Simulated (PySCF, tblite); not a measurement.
# C4H8O: tautomers, NMR shifts, electronic excitations

Aim: compute the tautomers, NMR shifts, electronic excitations of C4H8O (`CCCC=O`).

Programs: tblite 0.8.0 and PySCF 2.14.0, with routines of our own; each step states its level. All values are computed. Atoms count from 0.

## 1. The system as given

13 atoms, charge 0, multiplicity 1; geometry from: start built from the parent or by distance geometry.

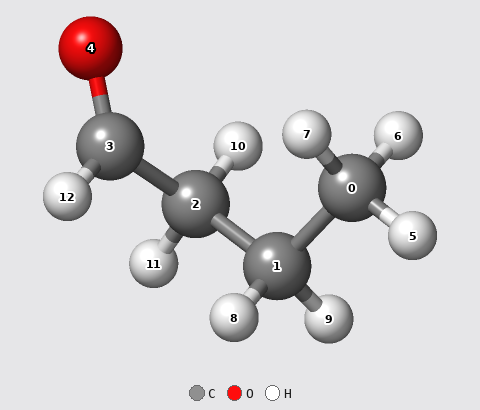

The starting geometry (carbon grey, oxygen red, hydrogen white).

## 2. Optimising the geometry with GFN2-xTB

Job settings and geometry (Å):

```
{"job": {"kind": "relax", "xc": "GFN2-xTB", "basis": "xTB"}, "charge": 0, "multiplicity": 1}
C     -1.297100     0.415300     0.941500
C     -0.637200    -0.610600     0.050700
C      0.908700    -0.594500     0.214600
C      1.471100     0.666400    -0.438200
O      2.235200     1.405900     0.181800
H     -2.411300     0.336600     0.838600
H     -1.057600     0.284200     1.990600
H     -1.014600     1.446100     0.662600
H     -0.908900    -0.467800    -0.972500
H     -0.997000    -1.615600     0.368400
H      1.186400    -0.640700     1.255900
H      1.318900    -1.453700    -0.308100
H      1.194700     0.829500    -1.457100
```

Started as:

```
OMP_NUM_THREADS=1 python redox_run.py task.json out
```

The driver reads the jobs from task.json and runs them one after another.

The log of the run:

```text
step      E/eV     max force
  0    -453.87182    3.442
  1    -453.95111    3.513
  2    -454.00881    0.773
  3    -454.01791    0.197
  4    -454.01956    0.122
  5    -454.02098    0.125
  6    -454.02164    0.083
  7    -454.02243    0.091
  8    -454.02324    0.120
  9    -454.02383    0.079
 10    -454.02415    0.041
 11    -454.02436    0.043
 12    -454.02459    0.068
 13    -454.02482    0.060
 14    -454.02503    0.046
 15    -454.02523    0.041
 16    -454.02545    0.055
 17    -454.02575    0.070
 18    -454.02611    0.052
 19    -454.02648    0.052
 20    -454.02681    0.043
 21    -454.02707    0.054
 22    -454.02727    0.039
 23    -454.02743    0.033
 24    -454.02758    0.031
 25    -454.02773    0.048
 26    -454.02785    0.043
 27    -454.02793    0.024
 28    -454.02801    0.027
 29    -454.02813    0.032
 30    -454.02832    0.054
 31    -454.02857    0.058
 32    -454.02882    0.049
 33    -454.02901    0.045
 34    -454.02915    0.044
 35    -454.02932    0.043
 36    -454.02953    0.046
 37    -454.02969    0.035
 38    -454.02978    0.018
 39    -454.02982    0.014
 40    -454.02984    0.013
 41    -454.02987    0.014
 42    -454.02989    0.014
 43    -454.02992    0.013
 44    -454.02994    0.013
 45    -454.02996    0.014
 46    -454.02999    0.015
 47    -454.03002    0.016
 48    -454.03004    0.016
 49    -454.03006    0.014
 50    -454.03008    0.009
```

Relaxation path: (not every step is listed)

```csv
step,energy from step 0 (eV),largest force (eV/Å)
0,0.0000,3.4416
1,-0.0793,3.5130
2,-0.1370,0.7728
3,-0.1461,0.1967
4,-0.1477,0.1216
5,-0.1492,0.1245
6,-0.1498,0.0830
7,-0.1506,0.0910
8,-0.1514,0.1203
11,-0.1525,0.0434
14,-0.1532,0.0456
17,-0.1539,0.0698
20,-0.1550,0.0426
23,-0.1556,0.0326
26,-0.1560,0.0435
29,-0.1563,0.0320
32,-0.1570,0.0491
35,-0.1575,0.0428
38,-0.1580,0.0180
41,-0.1581,0.0139
44,-0.1581,0.0127
45,-0.1581,0.0139
46,-0.1582,0.0153
47,-0.1582,0.0158
48,-0.1582,0.0156
49,-0.1582,0.0137
50,-0.1583,0.0086
```

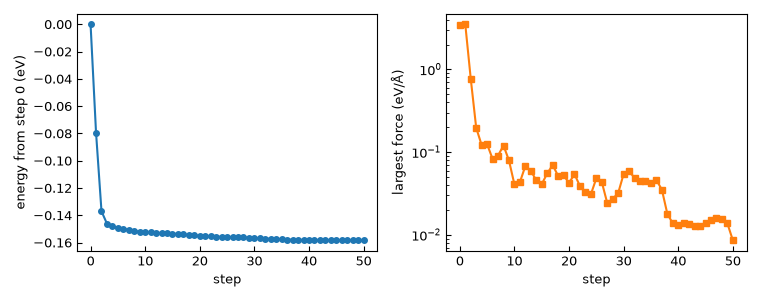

Energy and force, step by step.

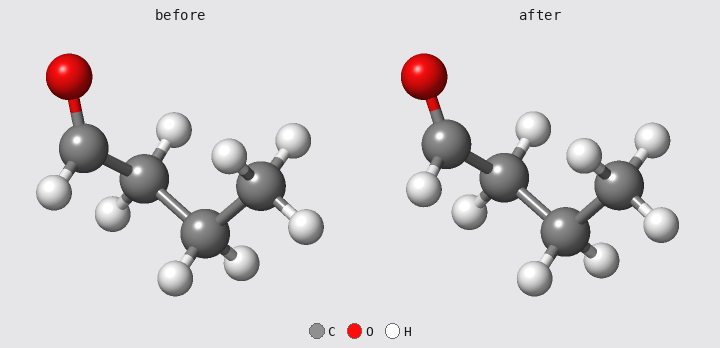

Before and after, at one scale.

Close pairs (by a distance rule), those that changed most:

```csv
bond,before (Å),after (Å),change (Å)
C3–H12,1.068,1.110,+0.042
C0–H5,1.122,1.087,-0.034
C3–O4,1.231,1.198,-0.033
C2–C3,1.527,1.500,-0.027
C1–C2,1.555,1.529,-0.025
C1–H8,1.068,1.093,+0.024
C1–H9,1.114,1.091,-0.022
C0–H7,1.105,1.088,-0.017
```

The final coordinates are the input of the step that follows.

## 3. Harmonic vibrations with GFN2-xTB

Job settings and geometry (Å):

```
{"job": {"kind": "ir", "xc": "GFN2-xTB", "basis": "xTB"}, "charge": 0, "multiplicity": 1}
C     -1.302721     0.432596     0.911286
C     -0.627118    -0.649885     0.078275
C      0.894681    -0.591608     0.216828
C      1.457085     0.670332    -0.366945
O      2.298924     1.360360     0.133611
H     -2.381599     0.394905     0.781679
H     -1.079168     0.297175     1.966981
H     -0.952968     1.418744     0.613184
H     -0.899516    -0.527274    -0.972601
H     -0.978814    -1.631498     0.400810
H      1.196855    -0.677553     1.261922
H      1.341548    -1.421298    -0.339662
H      1.024034     0.925978    -1.356599
```

The log of the run:

```text
mode    cm-1     km/mol
  1      69.2      6.18
  2     124.9      1.99
  3     207.6      1.00
  4     300.4      3.96
  5     398.1      2.53
  6     510.9      9.20
  7     762.3      4.92
  8     816.7     16.40
  9     934.3      3.56
 10     944.9      6.02
 11     984.8     14.53
 12    1081.1      4.57
 13    1115.4     11.18
 14    1138.3     23.88
 15    1183.8     10.61
 16    1246.5      0.57
 17    1303.5      1.34
 18    1341.3      2.46
 19    1387.8     19.90
 20    1418.0      4.37
 21    1439.6      7.39
 22    1491.3      0.26
 23    1500.4      4.12
 24    1504.0      1.78
 25    1795.6    303.49
 26    2738.5    130.73
 27    2950.2     13.18
 28    2971.7     29.16
 29    2989.9     32.31
 30    3001.0     27.63
 31    3035.1     44.40
 32    3040.0     45.44
 33    3044.4     23.07
ZPE 291.718  H(298)-E 310.656  G(298)-E 214.435 kJ/mol  S 322.73 J/(mol K)
```

Which atoms move in the most intense modes:

```csv
cm⁻¹,km/mol,atoms
1138,23.9,"C2 21 %, H10 19 %, C3 17 %, H8 13 %"
1796,303.5,"C3 60 %, O4 39 %"
2738,130.7,H12 94 %
2972,29.2,"H8 72 %, H9 15 %"
2990,32.3,"H9 76 %, H8 17 %"
3001,27.6,H10 90 %
3035,44.4,"H7 76 %, H6 14 %"
3040,45.4,"H6 52 %, H5 30 %"
```

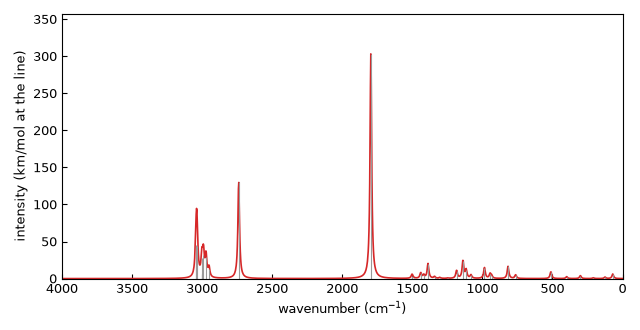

The infrared spectrum from these modes, unscaled. Lines are broadened to a width of 14 cm⁻¹ (Lorentzian).

## 4. Optimising the geometry at PBE0-D3(BJ)/def2-SVP

The job, as its differences from that of step 3:

```diff
@@ -1,2 +1,2 @@
-{"job": {"kind": "ir", "xc": "GFN2-xTB", "basis": "xTB"}, "charge": 0, "multiplicity": 1}
+{"job": {"xc": "PBE0", "basis": "def2-SVP", "d3": "d3bj", "grid": 1, "kind": "geom"}, "charge": 0, "multiplicity": 1}
 C     -1.302721     0.432596     0.911286
```

The log of the run:

```text
step   0  E = -232.01784778  max force = 0.010107
step   1  E = -232.01908088  max force = 0.001834
step   2  E = -232.01910680  max force = 0.000167
step   3  E = -232.01910958  max force = 0.000366
optimisation converged
```

It took 23 s on 1 thread of Arm Neoverse N1, shared host; peak memory 0.47 GiB.

Along the way:

```csv
step,energy from step 0 (eV),largest force component (eV/Å)
0,0.0000,0.5197
1,-0.0336,0.0943
2,-0.0343,0.0086
3,-0.0343,0.0188
```

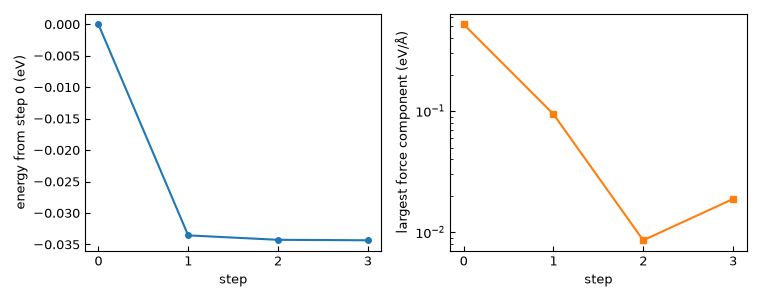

Energy and force, step by step.

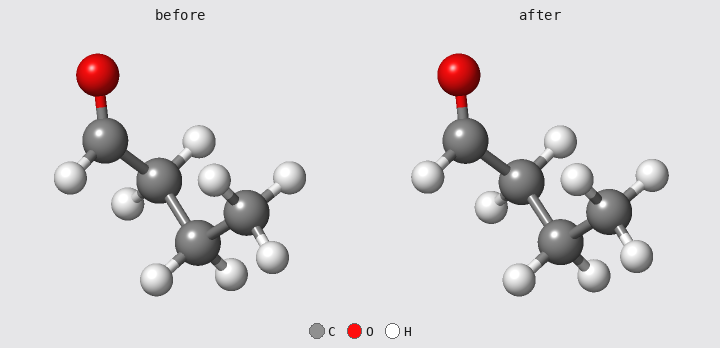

The geometry before (left) and after (right).

Close pairs (by a distance rule), those that changed most:

```csv
bond,before (Å),after (Å),change (Å)
C3–H12,1.110,1.125,+0.015
C0–H7,1.088,1.102,+0.014
C0–H6,1.088,1.101,+0.014
C0–H5,1.087,1.100,+0.013
C1–H8,1.093,1.104,+0.012
C2–H11,1.094,1.106,+0.011
C1–H9,1.091,1.101,+0.010
C2–H10,1.091,1.101,+0.010
```

The end geometry stands in the next job.

```csv
at the end point,value
point group (found at 0.08 Å tolerance),C1
"rotational constants (GHz, main isotopes)","10.375, 2.918, 2.544"
dipole moment (D),2.76
```

## 5. Harmonic vibrations (C₄H₈O): PBE0-D3(BJ)/def2-SVP

Job settings and geometry (Å):

```
{"job": {"xc": "PBE0", "basis": "def2-SVP", "d3": "d3bj", "grid": 2, "kind": "hessian"}, "charge": 0, "multiplicity": 1}
C     -1.315284     0.466982     0.922048
C     -0.644914    -0.617171     0.091024
C      0.877675    -0.612290     0.209686
C      1.506065     0.618114    -0.384758
O      2.358728     1.283550     0.137136
H     -2.409961     0.432216     0.817649
H     -1.076579     0.353049     1.991145
H     -0.985592     1.474317     0.620726
H     -0.924196    -0.501781    -0.971222
H     -1.021993    -1.607601     0.390990
H      1.215484    -0.700684     1.254040
H      1.293799    -1.472287    -0.347043
H      1.116133     0.885163    -1.406017
```

The log of the run:

```text
coarse grid: 10392 points
cycle   1  E = -231.8547040235  dE =  4.297e-01  |g| = 7.590e-01  |ddm| = 3.473e+00
cycle   2  E = -231.4792552763  dE =  3.754e-01  |g| = 1.566e+00  |ddm| = 2.844e+00
cycle   3  E = -231.9744231324  dE = -4.952e-01  |g| = 1.333e-01  |ddm| = 2.177e+00
cycle   4  E = -231.9783141010  dE = -3.891e-03  |g| = 5.888e-02  |ddm| = 1.779e-01
cycle   5  E = -231.9791443910  dE = -8.303e-04  |g| = 8.662e-03  |ddm| = 5.917e-02
cycle   6  E = -231.9791601203  dE = -1.573e-05  |g| = 2.985e-03  |ddm| = 9.371e-03
cycle   7  E = -231.9791619962  dE = -1.876e-06  |g| = 8.137e-04  |ddm| = 4.625e-03
final grid: 99016 points
cycle   8  E = -232.0191073672  dE = -1.010e-05  |g| = 1.107e-02  |ddm| = 2.579e-02
cycle   9  E = -232.0190441045  dE =  6.326e-05  |g| = 2.093e-02  |ddm| = 2.732e-02
cycle  10  E = -232.0191329197  dE = -8.882e-05  |g| = 1.988e-03  |ddm| = 1.944e-02
cycle  11  E = -232.0191338298  dE = -9.101e-07  |g| = 1.290e-04  |ddm| = 1.966e-03
cycle  12  E = -232.0191338336  dE = -3.811e-09  |g| = 4.724e-05  |ddm| = 2.347e-04
cycle  13  E = -232.0191338341  dE = -5.168e-10  |g| = 1.348e-05  |ddm| = 6.279e-05
cycle  14  E = -232.0191338342  dE = -4.621e-11  |g| = 2.653e-06  |ddm| = 1.672e-05
converged SCF energy = -232.0191338342

mode    cm-1
  1      71.7
  2     127.6
  3     218.7
  4     306.2
  5     396.8
  6     522.5
  7     747.3
  8     778.4
  9     913.2
 10     954.4
 11     987.0
 12    1090.2
 13    1127.9
 14    1155.0
 15    1226.5
 16    1270.7
 17    1339.4
 18    1366.1
 19    1406.2
 20    1419.5
 21    1426.9
 22    1462.7
 23    1470.8
 24    1475.7
 25    1891.9
 26    2874.7
 27    3049.0
 28    3054.6
 29    3059.4
 30    3112.5
 31    3132.9
 32    3146.3
 33    3156.1
ZPE 297.503  H(298)-E 316.358  G(298)-E 220.298 kJ/mol  S 322.19 J/(mol K)
```

Run time: 4.5 min. Hardware: 1 thread of Arm Neoverse N1, shared host; peak memory 1.6 GiB.

Zero-point energy 297.50 kJ/mol (xTB gave 291.72).

## 6. Single point (C4H8O): wB97X-D3(BJ)/def2-TZVP

Geometry: PBE0-D3(BJ)/def2-SVP.

The job, as its differences from that of step 5:

```diff
@@ -1,2 +1,2 @@
-{"job": {"xc": "PBE0", "basis": "def2-SVP", "d3": "d3bj", "grid": 2, "kind": "hessian"}, "charge": 0, "multiplicity": 1}
+{"job": {"kind": "sp", "xc": "wB97X", "basis": "def2-TZVP", "d3": "d3bj", "grid": 2}, "charge": 0, "multiplicity": 1}
 C     -1.315284     0.466982     0.922048
```

The log of the run:

```text
coarse grid: 10392 points
cycle   1  E = -232.5255516672  dE =  6.512e-01  |g| = 7.931e-01  |ddm| = 2.454e+00
cycle   2  E = -232.4117988360  dE =  1.138e-01  |g| = 1.189e+00  |ddm| = 1.750e+00
cycle   3  E = -232.6565180137  dE = -2.447e-01  |g| = 4.551e-02  |ddm| = 1.161e+00
cycle   4  E = -232.6570773616  dE = -5.593e-04  |g| = 2.544e-02  |ddm| = 6.773e-02
cycle   5  E = -232.6572460929  dE = -1.687e-04  |g| = 6.712e-03  |ddm| = 3.088e-02
cycle   6  E = -232.6572638775  dE = -1.778e-05  |g| = 1.846e-03  |ddm| = 1.609e-02
cycle   7  E = -232.6572658111  dE = -1.934e-06  |g| = 5.920e-04  |ddm| = 7.975e-03
final grid: 99016 points
cycle   8  E = -232.6470588523  dE = -4.253e-05  |g| = 4.855e-03  |ddm| = 3.322e-02
cycle   9  E = -232.6470569789  dE =  1.873e-06  |g| = 6.008e-03  |ddm| = 6.242e-03
cycle  10  E = -232.6470630288  dE = -6.050e-06  |g| = 4.771e-04  |ddm| = 4.095e-03
cycle  11  E = -232.6470630685  dE = -3.968e-08  |g| = 2.001e-04  |ddm| = 4.865e-04
cycle  12  E = -232.6470630786  dE = -1.010e-08  |g| = 2.114e-05  |ddm| = 2.269e-04
cycle  13  E = -232.6470630789  dE = -2.499e-10  |g| = 7.763e-06  |ddm| = 7.791e-05
converged SCF energy = -232.6470630789
```

Run time: 16 s. Hardware: 1 thread of Arm Neoverse N1, shared host; peak memory 0.68 GiB.

## 7. Single point (C₄H₈O): wB97X-D3(BJ)/def2-TZVP in chloroform

Geometry: PBE0-D3(BJ)/def2-SVP.

The job, as its differences from that of step 6:

```diff
@@ -1,2 +1,2 @@
-{"job": {"kind": "sp", "xc": "wB97X", "basis": "def2-TZVP", "d3": "d3bj", "grid": 2}, "charge": 0, "multiplicity": 1}
+{"job": {"kind": "sp", "xc": "wB97X", "basis": "def2-TZVP", "d3": "d3bj", "grid": 2, "solvent": "chloroform"}, "charge": 0, "multiplicity": 1}
 C     -1.315284     0.466982     0.922048
```

The log of the run:

```text
final grid: 99016 points
cycle   1  E = -232.6525754672  dE = -5.484e-04  |g| = 3.000e-02  |ddm| = 1.274e-01
cycle   2  E = -232.6525322831  dE =  4.318e-05  |g| = 3.687e-02  |ddm| = 4.515e-02
cycle   3  E = -232.6527581050  dE = -2.258e-04  |g| = 2.603e-03  |ddm| = 2.235e-02
cycle   4  E = -232.6527621298  dE = -4.025e-06  |g| = 7.260e-04  |ddm| = 9.402e-03
cycle   5  E = -232.6527623433  dE = -2.135e-07  |g| = 2.498e-04  |ddm| = 2.321e-03
cycle   6  E = -232.6527623652  dE = -2.194e-08  |g| = 5.871e-05  |ddm| = 8.253e-04
cycle   7  E = -232.6527623673  dE = -2.056e-09  |g| = 1.390e-05  |ddm| = 4.121e-04
converged SCF energy = -232.6527623673
```

Wall time 14 s (1 thread of Arm Neoverse N1, shared host); peak memory 0.8 GiB.

## 8. Single point (C₄H₈O): wB97X-D3(BJ)/def2-TZVP in methanol

Geometry: PBE0-D3(BJ)/def2-SVP.

The job, as its differences from that of step 7:

```diff
@@ -1,2 +1,2 @@
-{"job": {"kind": "sp", "xc": "wB97X", "basis": "def2-TZVP", "d3": "d3bj", "grid": 2, "solvent": "chloroform"}, "charge": 0, "multiplicity": 1}
+{"job": {"kind": "sp", "xc": "wB97X", "basis": "def2-TZVP", "d3": "d3bj", "grid": 2, "solvent": "methanol"}, "charge": 0, "multiplicity": 1}
 C     -1.315284     0.466982     0.922048
```

The log of the run:

```text
final grid: 99016 points
cycle   1  E = -232.6545540805  dE = -1.006e-03  |g| = 3.862e-02  |ddm| = 1.671e-01
cycle   2  E = -232.6545258021  dE =  2.828e-05  |g| = 4.587e-02  |ddm| = 5.900e-02
cycle   3  E = -232.6548775031  dE = -3.517e-04  |g| = 4.069e-03  |ddm| = 2.797e-02
cycle   4  E = -232.6548878723  dE = -1.037e-05  |g| = 9.373e-04  |ddm| = 1.535e-02
cycle   5  E = -232.6548882422  dE = -3.699e-07  |g| = 3.336e-04  |ddm| = 2.948e-03
cycle   6  E = -232.6548882829  dE = -4.067e-08  |g| = 7.619e-05  |ddm| = 1.154e-03
cycle   7  E = -232.6548882866  dE = -3.777e-09  |g| = 1.692e-05  |ddm| = 5.867e-04
converged SCF energy = -232.6548882866
```

Wall time 14 s (1 thread of Arm Neoverse N1, shared host); peak memory 0.8 GiB.

## 9. Single point (C₄H₈O): wB97X-D3(BJ)/def2-TZVP in dichloromethane

Geometry: PBE0-D3(BJ)/def2-SVP.

The job, as its differences from that of step 8:

```diff
@@ -1,2 +1,2 @@
-{"job": {"kind": "sp", "xc": "wB97X", "basis": "def2-TZVP", "d3": "d3bj", "grid": 2, "solvent": "methanol"}, "charge": 0, "multiplicity": 1}
+{"job": {"kind": "sp", "xc": "wB97X", "basis": "def2-TZVP", "d3": "d3bj", "grid": 2, "solvent": "dichloromethane"}, "charge": 0, "multiplicity": 1}
 C     -1.315284     0.466982     0.922048
```

The log of the run:

```text
final grid: 99016 points
cycle   1  E = -232.6536159927  dE = -7.730e-04  |g| = 3.464e-02  |ddm| = 1.486e-01
cycle   2  E = -232.6535762237  dE =  3.977e-05  |g| = 4.182e-02  |ddm| = 5.232e-02
cycle   3  E = -232.6538675674  dE = -2.913e-04  |g| = 3.330e-03  |ddm| = 2.539e-02
cycle   4  E = -232.6538743341  dE = -6.767e-06  |g| = 8.393e-04  |ddm| = 1.228e-02
cycle   5  E = -232.6538746246  dE = -2.905e-07  |g| = 2.937e-04  |ddm| = 2.656e-03
cycle   6  E = -232.6538746555  dE = -3.094e-08  |g| = 6.818e-05  |ddm| = 9.935e-04
cycle   7  E = -232.6538746584  dE = -2.901e-09  |g| = 1.557e-05  |ddm| = 5.026e-04
converged SCF energy = -232.6538746584
```

Run time: 14 s. Hardware: 1 thread of Arm Neoverse N1, shared host; peak memory 0.8 GiB.

## 10. Geometry optimisation with GFN2-xTB

This step treats C4H8O, `CC/C=C/O`.

Job settings and geometry (Å):

```
{"job": {"kind": "relax", "xc": "GFN2-xTB", "basis": "xTB"}, "charge": 0, "multiplicity": 1}
C     -1.755900     0.436500     0.352000
C     -0.732900    -0.639000     0.187200
C      0.684300    -0.099600     0.339400
C      1.569400    -0.135400    -0.666500
O      2.839300     0.338700    -0.542900
H     -1.706800     0.937100     1.322000
H     -1.663500     1.209600    -0.433900
H     -2.764600     0.023000     0.280100
H     -0.849100    -1.158300    -0.755200
H     -0.879900    -1.406400     0.994900
H      0.913800     0.360600     1.282100
H      1.385700    -0.599500    -1.619200
H      2.951500     0.733600     0.345900
```

The log of the run:

```text
step      E/eV     max force
  0    -453.80355    1.816
  1    -453.86977    1.048
  2    -453.87941    0.555
  3    -453.88478    0.246
  4    -453.88828    0.131
  5    -453.88930    0.080
  6    -453.88974    0.061
  7    -453.89010    0.051
  8    -453.89037    0.050
  9    -453.89056    0.038
 10    -453.89072    0.046
 11    -453.89091    0.048
 12    -453.89110    0.037
 13    -453.89123    0.027
 14    -453.89131    0.023
 15    -453.89138    0.021
 16    -453.89144    0.023
 17    -453.89149    0.018
 18    -453.89152    0.016
 19    -453.89155    0.016
 20    -453.89157    0.013
 21    -453.89159    0.011
 22    -453.89161    0.011
 23    -453.89162    0.011
 24    -453.89163    0.011
 25    -453.89164    0.006
```

Relaxation path:

```csv
step,energy from step 0 (eV),largest force (eV/Å)
0,0.0000,1.8165
1,-0.0662,1.0475
2,-0.0759,0.5552
3,-0.0812,0.2456
4,-0.0847,0.1305
5,-0.0858,0.0798
6,-0.0862,0.0608
7,-0.0866,0.0508
8,-0.0868,0.0505
9,-0.0870,0.0382
10,-0.0872,0.0462
11,-0.0874,0.0479
12,-0.0876,0.0372
13,-0.0877,0.0267
14,-0.0878,0.0228
15,-0.0878,0.0213
16,-0.0879,0.0225
17,-0.0879,0.0178
18,-0.0880,0.0163
19,-0.0880,0.0158
20,-0.0880,0.0130
21,-0.0880,0.0108
22,-0.0881,0.0108
23,-0.0881,0.0108
24,-0.0881,0.0109
25,-0.0881,0.0065
```

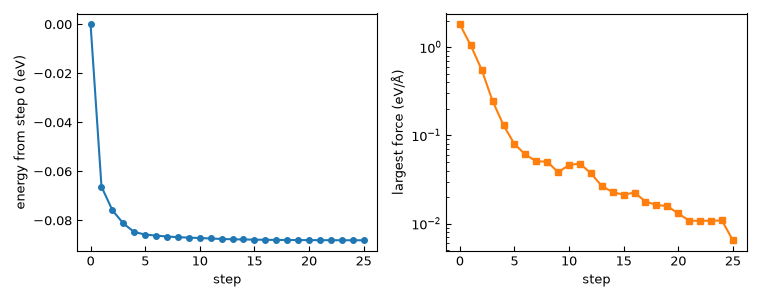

Energy and force, step by step.

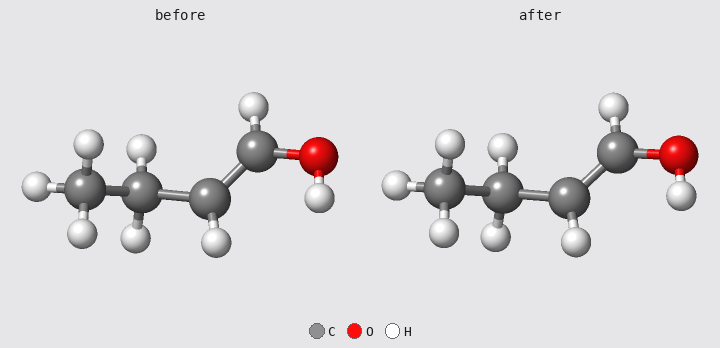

The geometry before (left) and after (right).

Distances of close pairs at the start and the end, largest changes first:

```csv
bond,before (Å),after (Å),change (Å)
C0–C1,1.493,1.529,+0.035
C1–H9,1.124,1.094,-0.030
C1–C2,1.524,1.496,-0.028
C0–H6,1.106,1.088,-0.019
C2–C3,1.340,1.324,-0.017
O4–H12,0.979,0.965,-0.014
C2–H10,1.074,1.084,+0.010
C1–H8,1.082,1.091,+0.009
```

The final coordinates are the input of the step that follows.

(Continued in part 2 of 3.)
